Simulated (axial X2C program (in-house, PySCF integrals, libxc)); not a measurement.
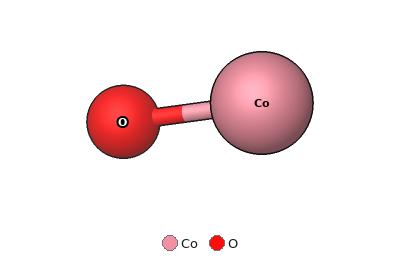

Figure 1. The molecule at the reference distance of 1.605 Å.

**Relativistic diatomic calculation, with input and output: CoO**

CoO, single determinant with Ω = 1/2 (not the lowest found). Computed at this level: PBE0, two-component X2C with atomic mean-field Coulomb and Gaunt terms, Co dyall-cv3z, O dyall-av3z (cores contracted) (axial X2C program (in-house, PySCF integrals, libxc)).

Input:
```
{"zs": [27, 8], "q": 0, "bas": ["dyall-cv3z", "dyall-av3z"], "levels": ["PBE0", "HF", "PW91"], "cc": true, "r0": 1.6, "thr": -2.0, "nmax": 90, "npts": 10, "nst": 2, "ntry": 6}
```

The line is the task of a batch: nuclear charges, charge, bases, the levels to run, a first guess of the distance and further settings. This report covers PBE0 with spin-orbit coupling. The log is that of the reference distance 1.605 Å.

Launched within a batch (the task file carries these settings):
```bash
python <driver script> task.json out
```

Output:
```
two-component X2C + atomic mean field  PBE0
basis functions 162  fitting functions 881  grid points 5073
iter        total energy     max residual
   1      -1467.794475923     2.96e-01
   2      -1467.870141858     3.50e-03
   3      -1467.870176700     3.63e-03
   4      -1467.870180992     1.97e-03
   5      -1467.870215809     1.57e-03
   6      -1467.870232360     3.63e-04
   7      -1467.870232997     4.61e-05
   8      -1467.870233018     1.74e-05
   9      -1467.870233021     7.66e-06
converged
one-electron -2173.27947045  Coulomb 702.76331282  exact exchange -16.64452138  xc functional -51.52594547  nuclear repulsion 71.21637231  atomic mean-field constant -0.39998086
```

The points of the curve:

```tsv
R (Å)	E (hartree)	dipole (D; origin at the first atom, positive when the second is positive)	highest filled (eV)	lowest empty (eV)
1.509	−1467.862830	−4.11	−6.36	−2.99
1.557	−1467.868736	−4.46	−6.42	−3.12
1.605	−1467.870233	−4.78	−6.48	−3.23
1.661	−1467.867762	−5.12	−6.55	−3.35
1.717	−1467.861979	−5.42	−6.62	−3.45
```

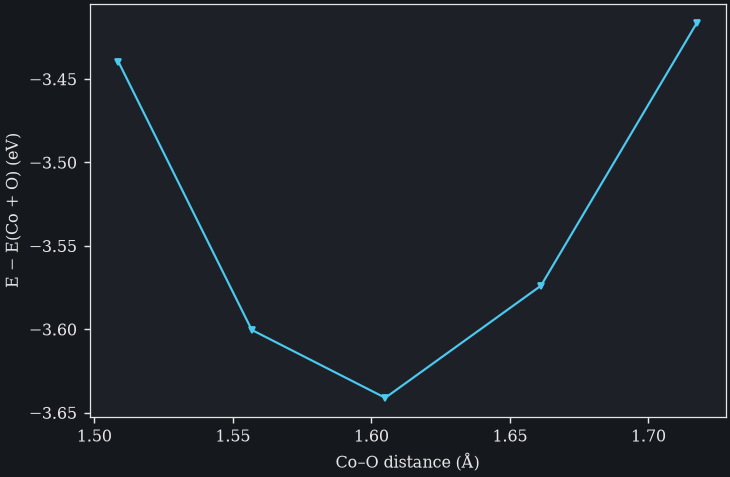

Figure 2. Energy at 5 bond lengths, for one set of occupations held fixed; the line joins the points. A polynomial of degree 3 through 5 points gives rₑ = 1.600 Å, ωₑ = 935.7 cm⁻¹ and Bₑ = 0.5234 cm⁻¹. The minimum lies 3.64 eV below Co + O, each computed as one determinant at the same level.

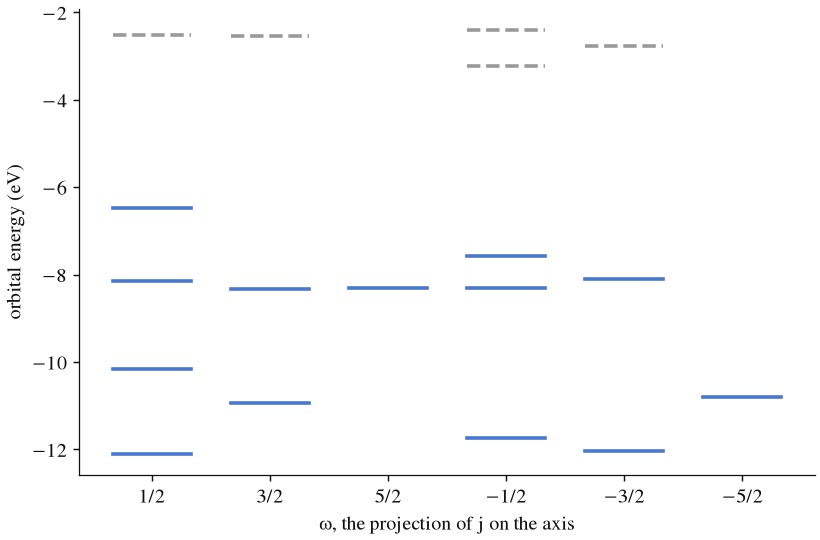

Figure 3. Orbital energies near the frontier at 1.60 Å, filled (solid) and empty (dashed). The highest filled spinor (1/2; 37 % Co s, 31 % Co d) lies at −6.48 eV, the lowest empty one (−1/2; 40 % Co s, 33 % Co p) at −3.23 eV.

Results in brief:

- outcome: converged
- bond length rₑ: 1.600 Å
- ωₑ: 935.7 cm⁻¹
- energy at the minimum: −1467.87025 hartree
- depth below the fragments: 3.64 eV
- hardware: 1 thread of AMD EPYC (Zen 3), 24 GiB of memory available, shared host
- wall time: 4.6 s
- peak memory: 0.94 GiB

Notes:

Caveats: 5 of the 10 points asked for were kept.
